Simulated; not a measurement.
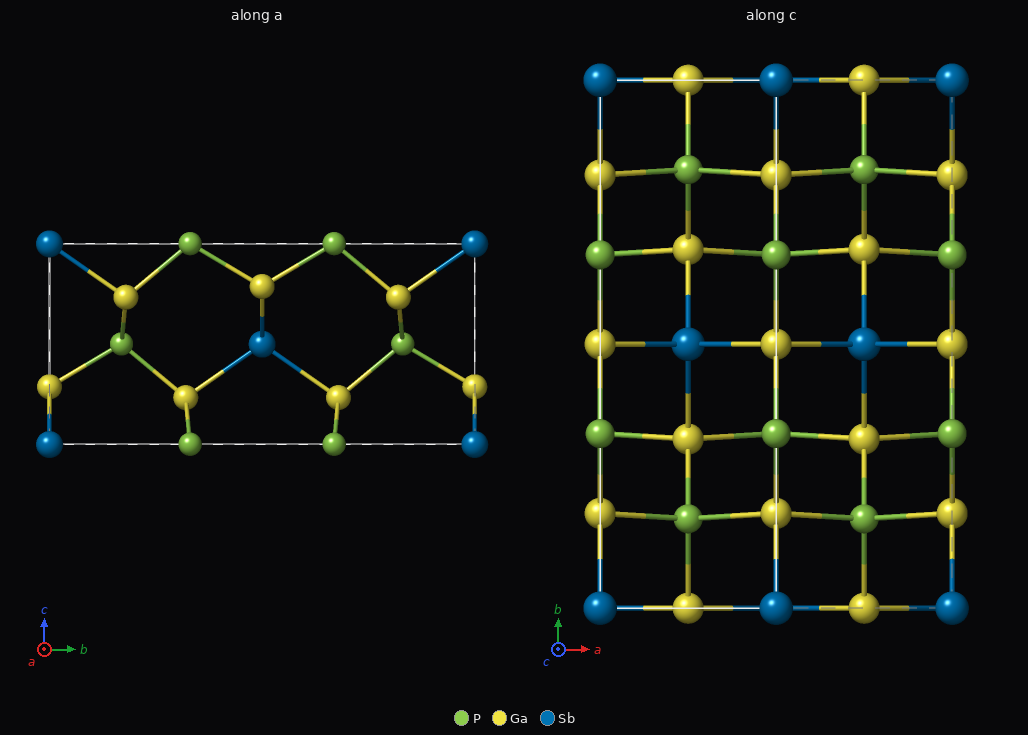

Ball-and-stick drawing of the structure, looking along the a axis and along the c axis. The drawing covers 2×1×1 cells, and the solid lines enclose one conventional unit cell.

Ga$_{3}$SbP$_{2}$, space group Imm2 (No. 44), a = 4.01 Å, b = 12.03 Å, c = 5.67 Å, α = 90.00°, β = 90.00°, γ = 90.00°.

Run with difference of finished runs, DFT, HSE06, plane waves, PAW and these settings: 420 eV cutoff.

Predict the gap.

A semiconductor at this level, with a gap of 1.44 eV.

The model was built from a structure type filled with these elements by a generator (whether the compound takes this form wasn't checked). Earlier steps of the study, as a rule a relaxation of our own, may have changed the cell and positions, so they can lie some per cent off the listed ones. It was run through an electronic-structure code as a DFT input.
